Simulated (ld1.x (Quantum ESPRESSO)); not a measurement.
# How the radius of the model core shapes a PAW potential for Ce

One potential is built and tested. Then the radius of the model core is changed, to learn what it costs or gains.

Method: ld1.x (Quantum ESPRESSO) 7.5, PBEsol, fully relativistic.

5 further runs of the same task are left out: 5 that didn't finish.

### 1 The design

Typed settings, in words:

| Property | Result |
| --- | --- |
| element | cerium (Ce, Z = 58) |
| type | PAW |
| frozen core | [Kr] 4d10 4f1 |
| valence charge | 11 |
| reference configuration | 5s2 5p6 5d0 6s0 6p0 (charge +3) |
| partial waves | 5s (bound): rcut 1.85, rcutus 2.15 bohr; 6s (bound, empty): rcut 1.85, rcutus 2.15 bohr; 5p (bound): rcut 2.15, rcutus 2.65 bohr; 6p (bound, empty): rcut 2.15, rcutus 2.65 bohr; 5d (bound, empty): rcut 1.90, rcutus 2.25 bohr; 5d channel at -0.95 Ry: rcut 1.90, rcutus 2.25 bohr |
| local potential | all-electron potential smoothed inside 2.10 bohr (lloc = -1) |
| core correction | Bessel-smoothed model core inside 1.85 bohr |
| augmentation charge | BESSEL, radius 2.00 bohr |

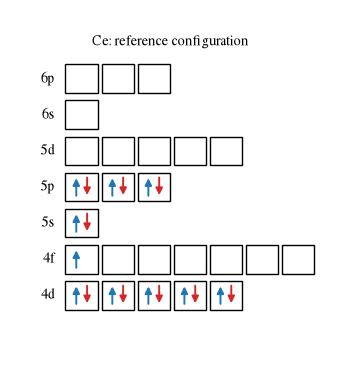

The outer shells as boxes. The arrows follow Hund's rule for the drawing; the calculation itself is spin-unpolarised.

### 2 Generation of the first potential

Input file Ce.in:

```
 &input
   title='Ce', zed=58., rel=2, dft='PBESOL', iswitch=3,
   config='[Xe] 4f1 5d0 6s0 6p0', rel_dist='average',
   nld=5, rlderiv=2.90, eminld=-7.0, emaxld=5.0, deld=0.02
 /
 &inputp
   pseudotype=3, lpaw=.true., tm=.true., lloc=-1, rcloc=2.10,
   nlcc=.true., new_core_ps=.true., rcore=1.85,
   which_augfun='BESSEL', rmatch_augfun=2.00,
   file_pseudopw='Ce.UPF', file_wfcaegen='ae.wfc', file_wfcncgen='nc.wfc', file_beta='beta', file_chi='chi', file_wfcusgen='us.wfc'
 /
6
5S  1  0   2.00   0.00  1.85  2.15  0.0
6S  2  0   0.00   0.00  1.85  2.15  0.0
5P  2  1   6.00   0.00  2.15  2.65  0.0
6P  3  1   0.00   0.00  2.15  2.65  0.0
5D  3  2   0.00   0.00  1.90  2.25  0.0
5D  3  2   0.00  -0.95  1.90  2.25  0.0
 &test
   configts(1)='5s2 5p6 5d0 6s0 6p0'
 /
```

Launch:

```
$ ld1.x < Ce.in > Ce.out
```

Output in Ce.out (without the banner and most projector matrices):

```text
     Program LD1 v.7.5
     --------------------------- All-electron run ----------------------------

     Ce
     dirac relativistic calculation

     atomic number is 58.00
     dft =PBESOL   lsd =0 sic =0 latt =0  beta=0.20 tr2=1.0E-14
     Exchange-correlation= PBESOL
                           (   1   4  10   8   0   0   0)
     mesh =1255 r(mesh) = 100.94310 a.u. xmin = -7.00 dx = 0.01250
     1 Ry =  13.60569312 eV, c = 137.03599908

     n l j   nl                  e(Ry)          e(Ha)          e(eV)
     Spin orbit split results
     1 0 0.5 1S 1( 2.00)     -2957.6853     -1478.8427    -40241.3587
     2 0 0.5 2S 1( 2.00)      -474.8566      -237.4283     -6460.7535
     2 1 0.5 2P 1( 2.00)      -448.4677      -224.2339     -6101.7141
     2 1 1.5 2P 1( 4.00)      -415.6658      -207.8329     -5655.4210
     3 0 0.5 3S 1( 2.00)      -103.5983       -51.7992     -1409.5269
     3 1 0.5 3P 1( 2.00)       -92.4234       -46.2117     -1257.4838
     3 1 1.5 3P 1( 4.00)       -85.9781       -42.9891     -1169.7920
     4 0 0.5 4S 1( 2.00)       -22.3261       -11.1631      -303.7625
     4 1 0.5 4P 1( 2.00)       -18.1766        -9.0883      -247.3054
     4 1 1.5 4P 1( 4.00)       -16.7884        -8.3942      -228.4179
     3 2 1.5 3D 1( 4.00)       -66.4294       -33.2147      -903.8179
     3 2 2.5 3D 1( 6.00)       -65.0448       -32.5224      -884.9792
     5 0 0.5 5S 1( 2.00)        -4.6782        -2.3391       -63.6501
     5 1 0.5 5P 1( 2.00)        -3.5238        -1.7619       -47.9434
     5 1 1.5 5P 1( 4.00)        -3.3101        -1.6551       -45.0363
     4 2 1.5 4D 1( 4.00)        -9.9752        -4.9876      -135.7201
     4 2 2.5 4D 1( 6.00)        -9.7320        -4.8660      -132.4110
     4 3 2.5 4F 1( 0.43)        -2.1223        -1.0612       -28.8760
     4 3 3.5 4F 1( 0.57)        -2.0971        -1.0486       -28.5328
     5 2 1.5 5D 1( 0.00)        -1.7489        -0.8744       -23.7947
     5 2 2.5 5D 1( 0.00)        -1.7252        -0.8626       -23.4728
     6 0 0.5 6S 1( 0.00)        -1.5072        -0.7536       -20.5062
     6 1 0.5 6P 1( 0.00)        -1.2010        -0.6005       -16.3407
     6 1 1.5 6P 1( 0.00)        -1.1579        -0.5790       -15.7541
     Averaged results
     1 0     1S 1( 2.00)     -2957.6853     -1478.8427    -40241.3587
     2 0     2S 1( 2.00)      -474.8566      -237.4283     -6460.7535
     2 1     2P 1( 6.00)      -426.5998      -213.2999     -5804.1853
     3 0     3S 1( 2.00)      -103.5983       -51.7992     -1409.5269
     3 1     3P 1( 6.00)       -88.1265       -44.0633     -1199.0226
     4 0     4S 1( 2.00)       -22.3261       -11.1631      -303.7625
     4 1     4P 1( 6.00)       -17.2511        -8.6256      -234.7138
     3 2     3D 1(10.00)       -65.5986       -32.7993      -892.5147
     5 0     5S 1( 2.00)        -4.6782        -2.3391       -63.6501
     5 1     5P 1( 6.00)        -3.3813        -1.6907       -46.0053
     4 2     4D 1(10.00)        -9.8293        -4.9147      -133.7346
     4 3     4F 1( 1.00)        -2.1079        -1.0540       -28.6799
     5 2     5D 1( 0.00)        -1.7347        -0.8673       -23.6016
     6 0     6S 1( 0.00)        -1.5072        -0.7536       -20.5062
     6 1     6P 1( 0.00)        -1.1723        -0.5861       -15.9496

     final scf error:  6.6E-15 reached in  24 iterations

     Etot =  -17720.980296 Ry,   -8860.490148 Ha, -241106.219745 eV

     Ekin =   19012.512325 Ry,    9506.256162 Ha,  258678.408188 eV
     Encl =  -43077.583878 Ry,  -21538.791939 Ha, -586100.386728 eV
     Eh   =    6756.168970 Ry,    3378.084485 Ha,   91922.361695 eV
     Exc  =    -412.077713 Ry,    -206.038856 Ha,   -5606.602899 eV

     normalization and overlap integrals

     s(1S/1S) =  1.000000  <r> =   0.0246  <r2> =    0.0008  r(max) =   0.0158
     s(2S/2S) =  1.000000  <r> =   0.1048  <r2> =    0.0130  r(max) =   0.0887
     s(2P/2P) =  1.000000  <r> =   0.0880  <r2> =    0.0095  r(max) =   0.0682
     s(2P/2P) =  1.000000  <r> =   0.0942  <r2> =    0.0108  r(max) =   0.0735
     s(3S/3S) =  1.000000  <r> =   0.2784  <r2> =    0.0887  r(max) =   0.2534
     s(3P/3P) =  1.000000  <r> =   0.2682  <r2> =    0.0836  r(max) =   0.2410
     s(3P/3P) =  1.000000  <r> =   0.2803  <r2> =    0.0911  r(max) =   0.2534
     s(4S/4S) =  1.000000  <r> =   0.6374  <r2> =    0.4586  r(max) =   0.5928
     s(4P/4P) =  1.000000  <r> =   0.6562  <r2> =    0.4898  r(max) =   0.6002
     s(4P/4P) =  1.000000  <r> =   0.6835  <r2> =    0.5312  r(max) =   0.6310
     s(3D/3D) =  1.000000  <r> =   0.2514  <r2> =    0.0746  r(max) =   0.2023
     s(3D/3D) =  1.000000  <r> =   0.2552  <r2> =    0.0767  r(max) =   0.2074
     s(5S/5S) =  1.000000  <r> =   1.5023  <r2> =    2.5286  r(max) =   1.3697
     s(5P/5P) =  1.000000  <r> =   1.6653  <r2> =    3.1228  r(max) =   1.4949
     s(5P/5P) =  1.000000  <r> =   1.7367  <r2> =    3.3945  r(max) =   1.5520
     s(4D/4D) =  1.000000  <r> =   0.7388  <r2> =    0.6331  r(max) =   0.6470
     s(4D/4D) =  1.000000  <r> =   0.7485  <r2> =    0.6497  r(max) =   0.6551
     s(4F/4F) =  1.000000  <r> =   1.0544  <r2> =    1.4249  r(max) =   0.7061
     s(4F/4F) =  1.000000  <r> =   1.0636  <r2> =    1.4504  r(max) =   0.7061
     s(5D/5D) =  1.000000  <r> =   2.3156  <r2> =    6.1125  r(max) =   1.9928
     s(5D/5D) =  1.000000  <r> =   2.3436  <r2> =    6.2594  r(max) =   2.0179
     s(6S/6S) =  1.000000  <r> =   3.3757  <r2> =   12.6704  r(max) =   3.1647
     s(6P/6P) =  1.000000  <r> =   3.8469  <r2> =   16.4810  r(max) =   3.5861
     s(6P/6P) =  1.000000  <r> =   3.9713  <r2> =   17.5601  r(max) =   3.7231

     ------------------------ End of All-electron run ------------------------

     --------------------- Generating PAW atomic setup --------------------

      Generating local potential from pseudized AE potential:
      Matching radius rcloc =   2.1000

      Local pseudo, rcloc= 2.095 Estimated cut-off energy=     5.31 Ry

      Computing core charge for nlcc:

       r > 1.87 : true rho core
      Core charge pseudized with two Bessel functions
      Integrated core pseudo-charge :   2.35

     Fully relativistic calculation: |psi|^2

     Wfc 5S LC norm =  0.99978462 SC norm =  0.00021524 missing  0.00000014
     Speed at rcutus      0.479 a.u.,  v/c =  0.003495,  (v/c)^2 = -0.00001222

     Wfc 6S LC norm =  0.99994699 SC norm =  0.00004985 missing  0.00000316
     Speed at rcutus      0.497 a.u.,  v/c =  0.003624,  (v/c)^2 =  0.00001313

     Wfc 5P LC norm =  0.99982424 SC norm =  0.00017560 missing  0.00000017
     Speed at rcutus      0.317 a.u.,  v/c =  0.002311,  (v/c)^2 = -0.00000534

     Wfc 5P LC norm =  0.99983721 SC norm =  0.00016212 missing  0.00000067
     Speed at rcutus      0.290 a.u.,  v/c =  0.002115,  (v/c)^2 = -0.00000447

     Wfc 6P LC norm =  0.99995754 SC norm =  0.00004177 missing  0.00000069
     Speed at rcutus      0.521 a.u.,  v/c =  0.003802,  (v/c)^2 =  0.00001446

     Wfc 6P LC norm =  0.99995962 SC norm =  0.00003561 missing  0.00000477
     Speed at rcutus      0.458 a.u.,  v/c =  0.003345,  (v/c)^2 =  0.00001119

     Wfc 5D LC norm =  0.99990733 SC norm =  0.00009255 missing  0.00000012
     Speed at rcutus      0.964 a.u.,  v/c =  0.007032,  (v/c)^2 =  0.00004945

     Wfc 5D LC norm =  0.99990932 SC norm =  0.00008658 missing  0.00000410
     Speed at rcutus      0.971 a.u.,  v/c =  0.007083,  (v/c)^2 =  0.00005017
      Wfc-us  5S rcutus= 2.148  Estimated cut-off energy=    11.66 Ry
      Wfc-us  6S rcutus= 2.148  Estimated cut-off energy=    22.91 Ry
      Wfc-us  5P rcutus= 2.624  Estimated cut-off energy=    12.55 Ry
      Wfc-us  5P rcutus= 2.624  Estimated cut-off energy=    12.44 Ry
      Wfc-us  6P rcutus= 2.624  Estimated cut-off energy=    23.48 Ry
      Wfc-us  6P rcutus= 2.624  Estimated cut-off energy=    23.10 Ry
      Wfc-us  5D rcutus= 2.258  Estimated cut-off energy=    22.21 Ry
      Wfc-us  5D rcutus= 2.258  Estimated cut-off energy=    22.16 Ry
      Wfc-us  5D rcutus= 2.258  Estimated cut-off energy=    24.24 Ry
      Wfc-us  5D rcutus= 2.258  Estimated cut-off energy=    24.06 Ry

     Required augmentation: BESSEL   radius:    2.000000
     Suggested rho cutoff for augmentation:  24.38 Ry

     Estimated PAW energy = -463.585501 Ryd

     The PAW screened D coefficients
     9.36049     4.34382     0.00000     0.00000     0.00000     0.00000
     0.00000     0.00000     0.00000     0.00000
     4.34382     2.08472     0.00000     0.00000     0.00000     0.00000
     0.00000     0.00000     0.00000     0.00000
     0.00000     0.00000     0.84899     0.00000     2.06080     0.00000
     0.00000     0.00000     0.00000     0.00000
     0.00000     0.00000     0.00000     1.33776     0.00000     1.90183
     0.00000     0.00000     0.00000     0.00000
     0.00000     0.00000     2.06080     0.00000     1.79831     0.00000
     0.00000     0.00000     0.00000     0.00000
     0.00000     0.00000     0.00000     1.90183     0.00000     1.49848
     0.00000     0.00000     0.00000     0.00000
     0.00000     0.00000     0.00000     0.00000     0.00000     0.00000
     0.45860     0.00000     0.34298     0.00000
     0.00000     0.00000     0.00000     0.00000     0.00000     0.00000
     0.00000     0.46840     0.00000     0.35455
     0.00000     0.00000     0.00000     0.00000     0.00000     0.00000
     0.34298     0.00000     0.26064     0.00000
     0.00000     0.00000     0.00000     0.00000     0.00000     0.00000
     0.00000     0.35455     0.00000     0.27209

     The PAW descreened D coefficients (US)
     1.63737     0.73518     0.00000     0.00000     0.00000     0.00000
     0.00000     0.00000     0.00000     0.00000
     0.73518     0.29991     0.00000     0.00000     0.00000     0.00000
     0.00000     0.00000     0.00000     0.00000
     0.00000     0.00000     1.17306     0.00000    -0.77051     0.00000
     0.00000     0.00000     0.00000     0.00000
     0.00000     0.00000     0.00000     0.84239     0.00000    -0.61121
     0.00000     0.00000     0.00000     0.00000
     0.00000     0.00000    -0.77051     0.00000    -1.92283     0.00000
     0.00000     0.00000     0.00000     0.00000
     0.00000     0.00000     0.00000    -0.61121     0.00000    -1.36751
     0.00000     0.00000     0.00000     0.00000
     0.00000     0.00000     0.00000     0.00000     0.00000     0.00000
     0.06457     0.00000     0.06682     0.00000
     0.00000     0.00000     0.00000     0.00000     0.00000     0.00000
     0.00000     0.06961     0.00000     0.06798
     0.00000     0.00000     0.00000     0.00000     0.00000     0.00000
     0.06682     0.00000     0.06845     0.00000
     0.00000     0.00000     0.00000     0.00000     0.00000     0.00000
     0.00000     0.06798     0.00000     0.06709

     ------------------- End of pseudopotential generation -------------------

     [... the all-electron block is printed once more ...]


     Computing logarithmic derivative in   2.91779
     Computing logarithmic derivative in   2.91779
     Computing the partial wave expansion
     R is outside the sphere for l=    0 j= 0.50
     R is outside the sphere for l=    0 j= 0.50
     R is outside the sphere for l=    1 j= 0.50
     R is outside the sphere for l=    1 j= 0.50
     R is outside the sphere for l=    1 j= 1.50
     R is outside the sphere for l=    1 j= 1.50
     R is outside the sphere for l=    2 j= 1.50
     R is outside the sphere for l=    2 j= 1.50
     R is outside the sphere for l=    2 j= 2.50
     R is outside the sphere for l=    2 j= 2.50

     ---------------------- Testing the pseudopotential ----------------------

     Ce
     dirac relativistic calculation

     atomic number is 58.00   valence charge is 11.00
     dft = SLA  PW   PSX  PSC   lsd =0 sic =0 latt =0  beta=0.20 tr2=1.0E-14
     mesh =1255 r(mesh) = 100.94310 xmin = -7.00 dx = 0.01250

     n l  j  nl             e AE (Ry)       e PS (Ry)    De AE-PS (Ry)
     1 0 0.5 5S   1( 2.00)       -4.67820       -4.67820       -0.00000
     2 1 0.5 5P   1( 2.00)       -3.52378       -3.52378       -0.00000
     2 1 1.5 5P   1( 4.00)       -3.31011       -3.31011       -0.00000
     3 2 1.5 5D   1( 0.00)       -1.74888       -1.74888       -0.00000
     3 2 2.5 5D   1( 0.00)       -1.72522       -1.72523        0.00000
     2 0 0.5 6S   1( 0.00)       -1.50718       -1.50718       -0.00000
     3 1 0.5 6P   1( 0.00)       -1.20102       -1.20101       -0.00000
     3 1 1.5 6P   1( 0.00)       -1.15790       -1.15790       -0.00000

     eps = 9.3E-15  iter = 95

     Etot =  -17720.980296 Ry,   -8860.490148 Ha, -241106.219745 eV
     Etotps =  -463.585499 Ry,    -231.792749 Ha,   -6307.402035 eV

     Ekin =     111.770413 Ry,      55.885207 Ha,    1520.713940 eV
     Encl =    -197.946642 Ry,     -98.973321 Ha,   -2693.201266 eV
     Ehrt =      34.668446 Ry,      17.334223 Ha,     471.688241 eV
     Ecxc =    -412.077716 Ry,    -206.038858 Ha,   -5606.602950 eV
     (Ecc =      -2.134359 Ry,      -1.067179 Ha,     -29.039427 eV)

     ---------------------- End of pseudopotential test ----------------------
```

Run time: 10 s. Hardware: 1 thread, shared host. (Generation and the later configuration tests together.)

(Continued in part 2 of 3.)
